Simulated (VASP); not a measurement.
## Ir(110) in VASP

Aim: model Ir(110) by a slab and find how far its highest filled level lies below the vacuum.

Program: VASP 6.6.1. Level of theory: PBE; plane waves and PAW (Ir). Results are calculated unless marked as measured.

## Step 1: Starting point

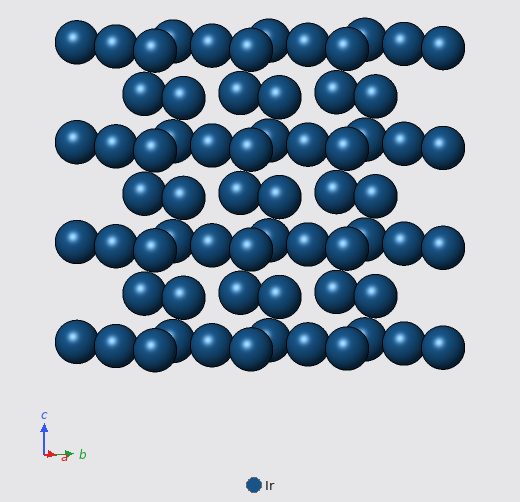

The cell as given, from the side, with the c axis up (iridium blue). 2×3×1 cells are drawn. Some periodic images of atoms are drawn too.

The cell holds 7 atoms: 7 Ir. Cell: a = 3.840 Å, b = 2.715 Å, c = 26.146 Å, α = 90.0°, β = 90.0°, γ = 90.0°. Vacuum lies along c.

## Step 2: Potential and states of the slab

A static run writes the electrostatic potential without exchange and correlation (LVHAR), which is flat in the vacuum and gives the level to count from. The dipole correction cancels the field that unlike faces would set up across the vacuum.

Contents of INCAR:

```
SYSTEM = Ir
PREC = Normal
ENCUT = 300
EDIFF = 1E-06
NELM = 120
ISMEAR = -1
SIGMA = 0.1
LREAL = .FALSE.
ALGO = Fast
GGA = PE
NBANDS = 50
LASPH = .TRUE.
LORBIT = 11
LWAVE = .FALSE.
LCHARG = .TRUE.
IDIPOL = 3
LDIPOL = .TRUE.
DIPOL = 0.5 0.5 0.5
LVHAR = .TRUE.
LVACPOTAV = .TRUE.
LELF = .TRUE.
NEDOS = 1500
```

Contents of POSCAR:

```
Ir
1.0
    3.8400000000      0.0000000000      0.0000000000
    0.0000000000      2.7152900398      0.0000000000
    0.0000000000      0.0000000000     26.1458701193
Ir
7
Direct
    0.0000000000      0.0000000000      0.3442226233
    0.5000000000      0.5000000000      0.3961484155
    0.0000000000      0.0000000000      0.4480742078
    0.5000000000      0.5000000000      0.5000000000
    0.0000000000      0.0000000000      0.5519257922
    0.5000000000      0.5000000000      0.6038515845
    0.0000000000      0.0000000000      0.6557773767
```

Contents of KPOINTS:

```
Automatic mesh
0
Gamma
11 15 1
0 0 0
```

Contents of KPOINTS_OPT:

```
Line mode
14
Line-mode
Reciprocal
  0.00000000   0.00000000   0.00000000 GAMMA
 -0.50000000   0.00000000   0.00000000 X

 -0.50000000   0.00000000   0.00000000 X
 -0.50000000  -0.50000000   0.00000000 S

 -0.50000000  -0.50000000   0.00000000 S
  0.00000000  -0.50000000   0.00000000 Y

  0.00000000  -0.50000000   0.00000000 Y
  0.00000000   0.00000000   0.00000000 GAMMA

  0.00000000   0.00000000   0.00000000 GAMMA
 -0.50000000  -0.50000000   0.00000000 S
```

The projector-augmented-wave data sets are Ir (PBE family, release 64).

The run is started by

```sh
mpirun -np 2 vasp_std
```

Output:

```text
[banner, memory and clock lines left out]
running    2 mpi-ranks, on    1 nodes
 distrk:  each k-point on    2 cores,    1 groups
 distr:  one band on    1 cores,    2 groups

 POSCAR found type information on POSCAR Ir
 POSCAR found :  1 types and       7 ions
 LDA part: xc-table for (Slater+PW92), standard interpolation
 POSCAR, INCAR and KPOINTS ok, starting setup
 FFT: planning ... GRIDC
 FFT: planning ... GRID_SOFT
 FFT: planning ... GRID
 WAVECAR not read
 entering main loop
       N       E                     dE             d eps       ncg     rms          rms(c)
DAV:   1     0.435400404457E+03    0.43540E+03   -0.18997E+04  4840   0.700E+02
DAV:   2    -0.337389192157E+02   -0.46914E+03   -0.42110E+03  5060   0.294E+02
DAV:   3    -0.613010487915E+02   -0.27562E+02   -0.25765E+02  5664   0.700E+01
DAV:   4    -0.619534488823E+02   -0.65240E+00   -0.64515E+00  5768   0.116E+01
DAV:   5    -0.619678294781E+02   -0.14381E-01   -0.14367E-01  5840   0.146E+00    0.347E+01
RMM:   6    -0.597772524416E+02    0.21906E+01   -0.53035E+00  5212   0.142E+01    0.198E+01
RMM:   7    -0.890617776062E+02   -0.29285E+02   -0.28002E+01  7362   0.213E+01    0.468E+01
RMM:   8    -0.662626390575E+02    0.22799E+02   -0.45890E+00  5571   0.973E+00    0.212E+01
RMM:   9    -0.600923004165E+02    0.61703E+01   -0.71035E+00  6101   0.118E+01    0.120E+01
RMM:  10    -0.582004988883E+02    0.18918E+01   -0.12929E+00  5466   0.557E+00    0.228E+00
RMM:  11    -0.581906119468E+02    0.98869E-02   -0.44772E-01  5605   0.241E+00    0.201E+00
RMM:  12    -0.581695305617E+02    0.21081E-01   -0.10559E-01  5466   0.178E+00    0.137E+00
RMM:  13    -0.581637191682E+02    0.58114E-02   -0.28209E-02  5546   0.610E-01    0.909E-01
RMM:  14    -0.581684692574E+02   -0.47501E-02   -0.44813E-03  5425   0.295E-01    0.970E-01
RMM:  15    -0.581643213450E+02    0.41479E-02   -0.15700E-03  5518   0.180E-01    0.559E-01
RMM:  16    -0.581626451670E+02    0.16762E-02   -0.98768E-04  5518   0.992E-02    0.271E-01
RMM:  17    -0.581625718947E+02    0.73272E-04   -0.15771E-04  5987   0.510E-02    0.212E-01
RMM:  18    -0.581623565660E+02    0.21533E-03   -0.14682E-04  5618   0.491E-02    0.847E-02
RMM:  19    -0.581623525273E+02    0.40387E-05   -0.10108E-04  5565   0.296E-02    0.337E-02
RMM:  20    -0.581623826705E+02   -0.30143E-04   -0.20071E-05  5616   0.227E-02    0.187E-02
RMM:  21    -0.581624016671E+02   -0.18997E-04   -0.10903E-05  5714   0.150E-02    0.233E-02
RMM:  22    -0.581624238853E+02   -0.22218E-04   -0.43656E-06  4856   0.106E-02    0.948E-03
RMM:  23    -0.581624402539E+02   -0.16369E-04   -0.17493E-06  4171   0.435E-03    0.445E-03
RMM:  24    -0.581624599090E+02   -0.19655E-04   -0.11543E-06  4199   0.370E-03    0.412E-03
RMM:  25    -0.581624672328E+02   -0.73239E-05   -0.50660E-07  3927   0.334E-03    0.199E-03
RMM:  26    -0.581624698602E+02   -0.26274E-05   -0.23556E-07  3749   0.226E-03    0.137E-03
RMM:  27    -0.581624713835E+02   -0.15233E-05   -0.93577E-08  3470   0.137E-03    0.118E-03
RMM:  28    -0.581624725318E+02   -0.11482E-05   -0.39055E-08  2650   0.101E-03    0.548E-04
RMM:  29    -0.581624731033E+02   -0.57150E-06   -0.12549E-08  2154   0.753E-04
|                                                                             |
|           W    W    AA    RRRRR   N    N  II  N    N   GGGG   !!!           |
|           W    W   A  A   R    R  NN   N  II  NN   N  G    G  !!!           |
|           W    W  A    A  R    R  N N  N  II  N N  N  G       !!!           |
|           W WW W  AAAAAA  RRRRR   N  N N  II  N  N N  G  GGG   !            |
|           WW  WW  A    A  R   R   N   NN  II  N   NN  G    G                |
|           W    W  A    A  R    R  N    N  II  N    N   GGGG   !!!           |
|                                                                             |
|     Did not find any points to average over, which means that no vacuum     |
|     field-free region was found. Please increase the size of  your cell     |
|     in the dimension of the dipole correction to obtain accurate            |
|     workfunction values.                                                    |
|                                                                             |

   1 F= -.58162473E+02 E0= -.58016761E+02  d E =-.291424E+00
 Start KPOINTS_OPT (optional k-point list driver)
k-point batch [1-48\70]
       N       E                     dE             ncg
DAV:   1     0.140018548927E+05   -0.52109E+05     4840
DAV:   2    -0.801454085407E+04   -0.22016E+05     5162
DAV:   3    -0.925880120380E+04   -0.12443E+04     5488
DAV:   4    -0.928628340590E+04   -0.27482E+02     5818
DAV:   5    -0.928692710610E+04   -0.64370E+00     5598
DAV:   6    -0.928695465342E+04   -0.27547E-01     6168
DAV:   7    -0.928695571126E+04   -0.10578E-02     5576
DAV:   8    -0.928695576722E+04   -0.55958E-04     5198
DAV:   9    -0.928695576983E+04   -0.26157E-05     3574
DAV:  10    -0.928695577017E+04   -0.33551E-06     3014
k-point batch [49-70\70]
       N       E                     dE             ncg
DAV:   1     0.565359309557E+05   -0.11094E+05     2224
DAV:   2     0.461317326955E+05   -0.10404E+05     2380
DAV:   3     0.456012297099E+05   -0.53050E+03     2510
DAV:   4     0.455913613907E+05   -0.98683E+01     2658
DAV:   5     0.455911158373E+05   -0.24555E+00     2636
DAV:   6     0.455911054883E+05   -0.10349E-01     2736
DAV:   7     0.455911050374E+05   -0.45098E-03     2612
DAV:   8     0.455911050140E+05   -0.23416E-04     2430
DAV:   9     0.455911050130E+05   -0.96332E-06     1580
```

It took 88 s on 2 MPI ranks of Intel Xeon 6975P-C (Granite Rapids), shared host; peak memory 0.57 GiB.

The logs omit lines about the potential files and the build; timing stands in the text.

From OUTCAR (step 2):

```text
ion  position               nearest neighbor table
   1  0.000  0.000  0.344-   2 2.72   2 2.72   2 2.72   2 2.72   3 2.72
   2  0.500  0.500  0.396-   1 2.72   1 2.72   1 2.72   1 2.72   4 2.72   3 2.72   3 2.72   3 2.72
                             3 2.72
   3  0.000  0.000  0.448-   5 2.72   4 2.72   4 2.72   4 2.72   4 2.72   1 2.72   2 2.72   2 2.72
                             2 2.72   2 2.72
   4  0.500  0.500  0.500-   3 2.72   5 2.72   3 2.72   5 2.72   3 2.72   5 2.72   3 2.72   5 2.72
                             2 2.72   6 2.72
   5  0.000  0.000  0.552-   3 2.72   4 2.72   4 2.72   4 2.72   4 2.72   7 2.72   6 2.72   6 2.72
                             6 2.72   6 2.72
   6  0.500  0.500  0.604-   7 2.72   7 2.72   7 2.72   7 2.72   4 2.72   5 2.72   5 2.72   5 2.72
                             5 2.72
   7  0.000  0.000  0.656-   6 2.72   6 2.72   6 2.72   6 2.72   5 2.72

  LATTYP: Found a simple orthorhombic cell.
 ALAT       =     2.7152900398
 B/A-ratio  =     1.4142135624
 C/A-ratio  =     9.6291260735

 Subroutine GETGRP returns: Found  8 space group operations
 (whereof  8 operations were pure point group operations)

The static configuration has the point symmetry D_2h.

 Found     48 irreducible k-points:

   k-points           NKPTS =     48   k-points in BZ     NKDIM =     48   number of bands    NBANDS=     50

   dimension x,y,z NGX =    16 NGY =   12 NGZ =  112
   dimension x,y,z NGXF=    32 NGYF=   24 NGZF=  224

   ENCUT  =  300.0 eV  22.05 Ry    4.70 a.u.   5.42  3.83 36.92*2*pi/ulx,y,z

   NELECT =      63.0000    total number of electrons

 k-points in reciprocal lattice and weights: Automatic mesh
   0.00000000  0.00000000  0.00000000       0.006
   0.09090909  0.00000000  0.00000000       0.012
   0.18181818  0.00000000  0.00000000       0.012
   0.27272727  0.00000000  0.00000000       0.012
   0.36363636  0.00000000  0.00000000       0.012
   0.45454545  0.00000000  0.00000000       0.012
   0.00000000  0.06666667  0.00000000       0.012
   0.09090909  0.06666667  0.00000000       0.024
   0.18181818  0.06666667  0.00000000       0.024
[...]
0.36363636  0.46666667  0.00000000       0.024
   0.45454545  0.46666667  0.00000000       0.024

 dipolmoment           0.000000      0.000000     -0.000000 electrons x Angstroem

 average (electrostatic) potential at core
       1 -57.6872       2 -58.4909       3 -58.6050       4 -58.5086       5 -58.6050
       6 -58.4909       7 -57.6872

 E-fermi :   0.5262

 k-point     1 :       0.0000    0.0000    0.0000
  band No.  band energies     occupation
    ...
     29      -0.4558      1.99989
     30      -0.3056      1.99951
     31      -0.1754      1.99821
     32      -0.0333      1.99259
     33       0.6075      0.61433
     34       0.7680      0.16353
     35       1.0338      0.01241
     36       1.0524      0.01031
     37       1.2469      0.00148
     38       1.5569      0.00007
    ...

 k-point     2 :       0.0909    0.0000    0.0000
  band No.  band energies     occupation
    ...
     29      -0.4453      1.99988
     30      -0.2776      1.99935
     31      -0.0064      1.99032
     32       0.0012      1.98955
     33       0.4551      1.34121
     34       0.8809      0.05600
     35       0.9886      0.01942
     36       1.0205      0.01415
     37       1.1689      0.00323
     38       1.6229      0.00003
    ...

 k-point     3 :       0.1818    0.0000    0.0000
  band No.  band energies     occupation
    ...
     30      -0.3977      1.99981
     31       0.1089      1.96964
     32       0.3010      1.80949
     33       0.4061      1.53723
     34       0.4719      1.26477
     35       0.9939      0.01843
     36       1.0875      0.00727
     37       1.2539      0.00138
     38       1.6257      0.00003
     39       1.6820      0.00002
    ...

  Total       -1.8269452     -3.0650436     -3.1222189      0.0000000      0.0000000      0.0000000
  in kB      -10.7370645    -18.0134414    -18.3494639      0.0000000      0.0000000      0.0000000
  external PRESSURE =     -15.6999899 kB  Pullay stress =       0.0000000 kB

  energy-cutoff  :      300.00
  volume of cell :      272.62
      direct lattice vectors                 reciprocal lattice vectors
     3.840000000  0.000000000  0.000000000     0.260416667  0.000000000  0.000000000
     0.000000000  2.715290040  0.000000000     0.000000000  0.368284782  0.000000000
     0.000000000  0.000000000 26.145870119     0.000000000  0.000000000  0.038246958

 POSITION                                       TOTAL-FORCE (eV/Angst)
 -----------------------------------------------------------------------------------
      0.00000      0.00000      9.00000         0.000000     -0.000000      1.082754
      1.92000      1.35765     10.35765         0.000000      0.000000     -1.090828
      0.00000      0.00000     11.71529         0.000000     -0.000000     -0.114615
      1.92000      1.35765     13.07294         0.000000      0.000000      0.000000
      0.00000      0.00000     14.43058         0.000000      0.000000      0.114615
      1.92000      1.35765     15.78823        -0.000000      0.000000      1.090828
      0.00000      0.00000     17.14587         0.000000      0.000000     -1.082754
 -----------------------------------------------------------------------------------
    total drift:                                0.000000      0.000000     -0.000000

  FREE ENERGIE OF THE ION-ELECTRON SYSTEM (eV)
  ---------------------------------------------------
  free  energy   TOTEN  =       -58.1624731033 eV

  energy  without entropy=      -57.8710486949  energy(sigma->0) =      -58.01676090

 vacuum level on the upper side and lower side of the slab         5.559         5.559

 total charge
# of ion       s       p       d       tot
------------------------------------------
    1        0.633   0.435   6.934   8.001
    2        0.667   0.696   6.901   8.264
    3        0.674   0.734   6.959   8.367
    4        0.674   0.730   6.984   8.387
    5        0.674   0.734   6.959   8.367
    6        0.667   0.696   6.901   8.264
    7        0.633   0.435   6.934   8.001
--------------------------------------------------
tot          4.621   4.460  48.570  57.651

[... 3 further parts left out ...]
```

This run has no spin polarisation. Its electron count is odd, so without a moment it is a metal by construction.

This step gave:

```
electronic steps                           : 29
electrons                                  : 63
free energy (TOTEN)                        : -58.1625 eV
energy at zero smearing                    : -58.0168 eV
Fermi energy                               : 0.5262 eV
metallic                                   : yes
DOS at the Fermi level                     : 8.847 states/eV/cell
dipole moment                              : 0, 0, 0 e·Å
vacuum levels                              : 5.559, 5.559 eV
work functions of the upper and lower face : 5.033, 5.033 eV
```

The electronic bands at the labelled points (eV, zero at the Fermi level; # counts the bands kept):

| point | #29 | #30 | #31 | #32 | #33 | #34 | #35 | #36 |
| --- | --- | --- | --- | --- | --- | --- | --- | --- |
| Γ | -0.98 | -0.83 | -0.70 | -0.56 | 0.08 | 0.24 | 0.51 | 0.53 |
| X | -0.81 | -0.48 | -0.03 | 0.01 | 0.19 | 0.35 | 0.36 | 0.36 |
| S | 0.58 | 0.81 | 0.82 | 0.89 | 0.91 | 0.96 | 1.15 | 1.18 |
| Y | 0.46 | 0.54 | 0.67 | 0.74 | 1.14 | 1.22 | 1.36 | 2.22 |
| Γ | -0.98 | -0.83 | -0.70 | -0.56 | 0.08 | 0.24 | 0.51 | 0.53 |
| S | 0.58 | 0.81 | 0.82 | 0.89 | 0.91 | 0.96 | 1.15 | 1.18 |

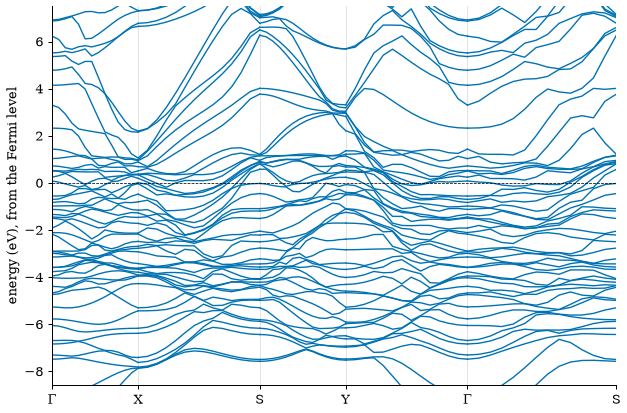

Electronic bands along the path.

The density of states has structure finer than the step of the table below, so its rows give means over 1 eV, whole bins alone (the curve runs from -11.6 to 7.89 eV). Peaks (eV: height): total -6.2: 7.66, -4.4: 9.78, -3.4: 12.4, 0.6: 10.9; Ir s -7.3: 1.42, 7.0: 0.754; Ir p -4.4: 0.876, -3.4: 0.979, 4.3: 0.776, 5.8: 0.666; Ir d -3.4: 10.3, 0.6: 9.60.

Means over bins of 0.078 eV. The density of states by energy, zero at the Fermi level; means over each step; values in states/eV/cell:

| energy (eV) | total | Ir s | Ir p | Ir d |
| --- | --- | --- | --- | --- |
| -11 | 0.0251 | 0.0208 | 7.3e-4 | 4.9e-5 |
| -10 | 0.305 | 0.242 | 0.0178 | 0.00370 |
| -9 | 0.650 | 0.455 | 0.0672 | 0.0396 |
| -8 | 1.70 | 0.780 | 0.161 | 0.576 |
| -7 | 5.53 | 1.17 | 0.370 | 3.48 |
| -6 | 6.81 | 0.713 | 0.481 | 5.05 |
| -5 | 7.11 | 0.334 | 0.598 | 5.53 |
| -4 | 9.45 | 0.299 | 0.783 | 7.64 |
| -3 | 9.80 | 0.232 | 0.826 | 8.03 |
| -2 | 8.35 | 0.152 | 0.497 | 7.00 |
| -1 | 8.53 | 0.128 | 0.433 | 7.23 |
| 0 | 9.04 | 0.143 | 0.375 | 7.79 |
| 1 | 7.84 | 0.173 | 0.296 | 6.85 |
| 2 | 2.21 | 0.195 | 0.365 | 1.30 |
| 3 | 2.31 | 0.246 | 0.537 | 1.08 |
| 4 | 2.30 | 0.258 | 0.626 | 0.899 |
| 5 | 2.23 | 0.276 | 0.501 | 0.640 |
| 6 | 3.27 | 0.331 | 0.596 | 0.579 |
| 7 | 3.90 | 0.624 | 0.505 | 0.623 |

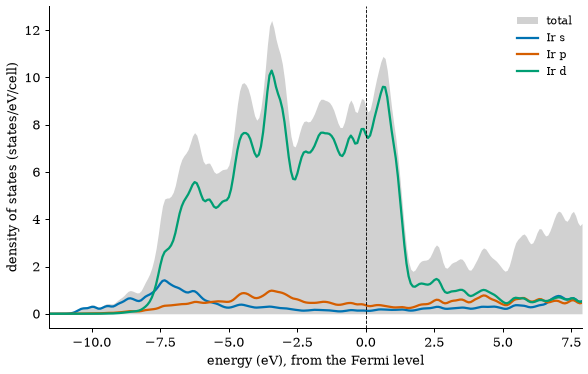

Density of states, plotted against energy.

The planar average of the electrostatic potential oscillates, so the rows of the table below give means over windows of 1.4 Å about each position, cut where the curve ends. Its maxima inside the range that stand out by 2 % of the span (Å: eV): 9.6: -8.94, 11.1: -9.60, 12.4: -9.61, 13.8: -9.61, 15.1: -9.60, 16.6: -8.94. Its minima: 9.1: -9.92, 10.4: -11.1, 11.7: -11.2, 13.1: -11.2, 14.5: -11.2, 15.8: -11.1, 17.0: -9.92.

Zero at the Fermi level. The planar average of the electrostatic potential by height; means over each step:

| height (Å) | planar average of the electrostatic potential (eV) |
| --- | --- |
| 0.70 | 5.03 |
| 2.10 | 5.03 |
| 3.50 | 5.03 |
| 4.90 | 5.03 |
| 6.30 | 4.97 |
| 7.70 | 2.59 |
| 9.10 | -8.45 |
| 10.50 | -10.2 |
| 11.90 | -10.3 |
| 13.30 | -10.3 |
| 14.70 | -10.4 |
| 16.10 | -10.00 |
| 17.50 | -5.62 |
| 18.90 | 4.29 |
| 20.30 | 5.02 |
| 21.70 | 5.03 |
| 23.10 | 5.03 |
| 24.50 | 5.03 |
| 25.90 | 5.03 |

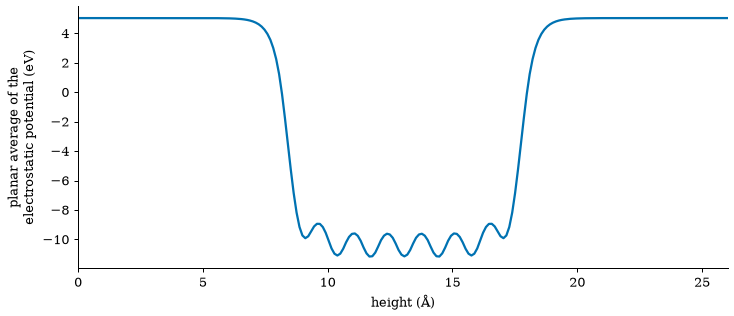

Planar average of the electrostatic potential against height.

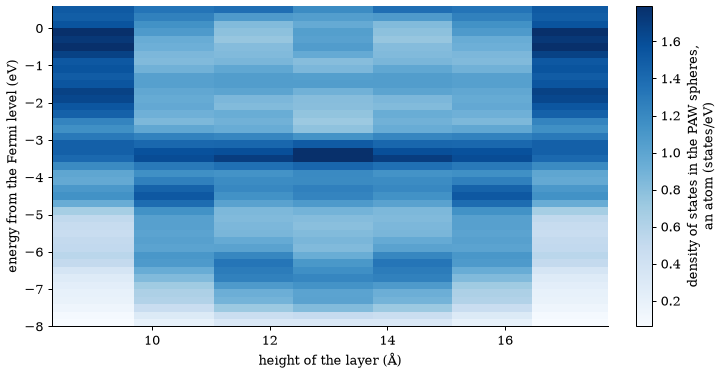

Density of states in the PAW spheres, an atom over height of the layer and energy from the Fermi level.

Force by atom:

| atom | x (eV/Å) | y (eV/Å) | z (eV/Å) | size |
| --- | --- | --- | --- | --- |
| Ir1 | 0.00 | 0.00 | 1.08 | 1.08 |
| Ir2 | 0.00 | 0.00 | -1.09 | 1.09 |
| Ir3 | 0.00 | 0.00 | -0.11 | 0.11 |
| Ir4 | 0.00 | 0.00 | 0.00 | 0.00 |
| Ir5 | 0.00 | 0.00 | 0.11 | 0.11 |
| Ir6 | 0.00 | 0.00 | 1.09 | 1.09 |
| Ir7 | 0.00 | 0.00 | -1.08 | 1.08 |

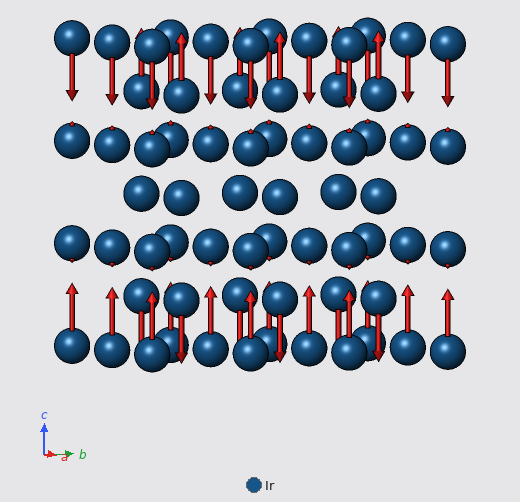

Force as arrows, the longest 1.09 eV/Å. 2×3×1 cells are drawn. Some periodic images of atoms are drawn too.

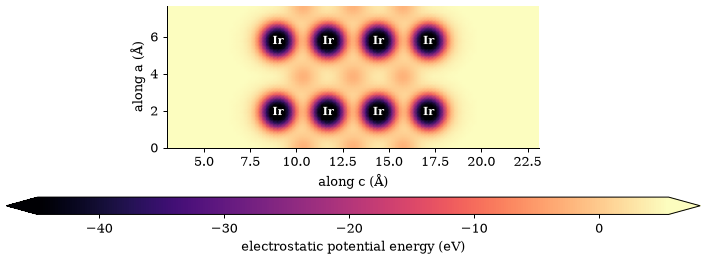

Electrostatic potential energy in the ca plane at fractional y = 0.000, with atoms of Ir within 0.2 Å of it. With pseudopotentials it is smooth inside the atoms' cores, unlike the true potential. The map starts off the cell's origin, so that atoms lie inside it. The far vacuum is left out of the map.

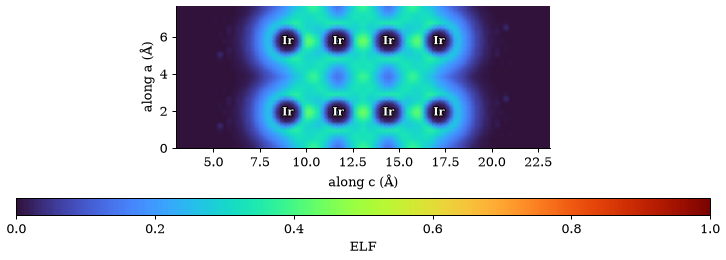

ELF in the ca plane at fractional y = 0.000, with atoms of Ir within 0.2 Å of it. It is the smooth field of the valence electrons, not physical close to the nuclei. The map starts off the cell's origin, so that atoms lie inside it. The far vacuum is left out of the map.

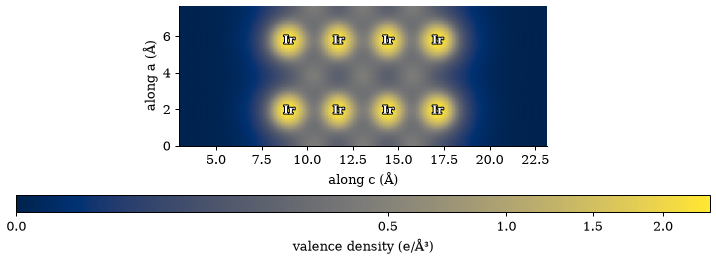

Valence density in the ca plane at fractional y = 0.000, with atoms of Ir within 0.2 Å of it. It is the smooth field of the valence electrons, not physical close to the nuclei. The map starts off the cell's origin, so that atoms lie inside it. The colour scale is stretched toward low values. The far vacuum is left out of the map.

The map of layer states is cut here 0.5 eV above the Fermi level, so it leaves out the states above that.

The vacuum level lies 5.03 eV above the Fermi level at the upper face; both faces agree, as the slab has next to no dipole.

The program found no field-free point at its default tolerance, but its printed level agrees with the flat part of the planar average.

On this mesh the fine structure of the density of states is sampling noise, and high empty states may be cut by the number of bands.

## Step 3: Derived quantities

This step: slab, PBE; plane waves and PAW (VASP 6.6.1).

No new run; the numbers come from the runs before.

(Part 1 of 2 ends here.)

[Lines on the potential files, build, host, timing and source positions are cut from VASP's logs without a mark.]

[Logs are printed without paths, hosts, clocks, repeated set-up lines and the standing remarks that a program may print on its own settings, such as how far it seeks lower states.]

[Hosts, paths, dates, database ids (printed as entryN), source tags and the programs' standing remarks are cut or masked in the printed files.]

[Runs that stopped without an error message from VASP are left out.]

[In band tables of VASP the shares of atoms and orbitals are scaled to a sum of 1 inside the atoms' spheres.]
